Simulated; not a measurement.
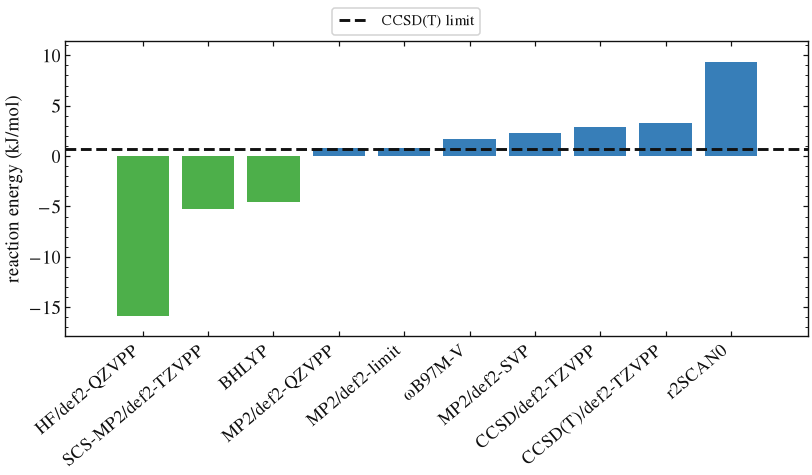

Electronic reaction energy of BSbH₄O (O[BH][SbH2]) + GaH₃O ([OH][GaH2]) → GaSbH₄O ([GaH2][O][SbH2]) + BH₃O (BO) (SMILES in brackets) at several levels (functionals in def2-TZVPP unless a basis is named), isolated molecules at PBE0-D4 triple-zeta geometries, minima by their frequencies, no zero-point or thermal terms. The line is frozen-core CCSD(T) at the basis limit (MP2 extrapolated from triple and quadruple zeta, plus CCSD(T) less MP2 in a smaller set). No dispersion term is added to BHLYP and r2SCAN0. The distance of SCS-MP2/def2-TZVPP, MP2/def2-QZVPP, MP2/def2-SVP, CCSD/def2-TZVPP and CCSD(T)/def2-TZVPP to the limit includes basis error. Core potentials past Kr.

**What range do the values span, the line included?**

From −15.9 kJ/mol (HF/def2-QZVPP) to 9.4 kJ/mol (r2SCAN0).

**Give the values.**

| level | kJ/mol | less CCSD(T) limit |
| --- | --- | --- |
| HF/def2-QZVPP | −15.9 | −16.5 |
| SCS-MP2/def2-TZVPP | −5.2 | −5.9 |
| BHLYP | −4.6 | −5.2 |
| MP2/def2-QZVPP | 0.8 | 0.1 |
| MP2/def2-limit | 0.8 | 0.2 |
| ωB97M-V | 1.7 | 1.1 |
| MP2/def2-SVP | 2.3 | 1.7 |
| CCSD/def2-TZVPP | 2.9 | 2.2 |
| CCSD(T)/def2-TZVPP | 3.3 | 2.7 |
| r2SCAN0 | 9.4 | 8.7 |
| CCSD(T) limit | 0.7 | 0.0 |

Known limits of this run: no scalar relativity up to krypton; outer-core shells are correlated without core-valence functions, which makes the correlated values less sure; spin-orbit coupling is left out, and with Sb it can shift these values.
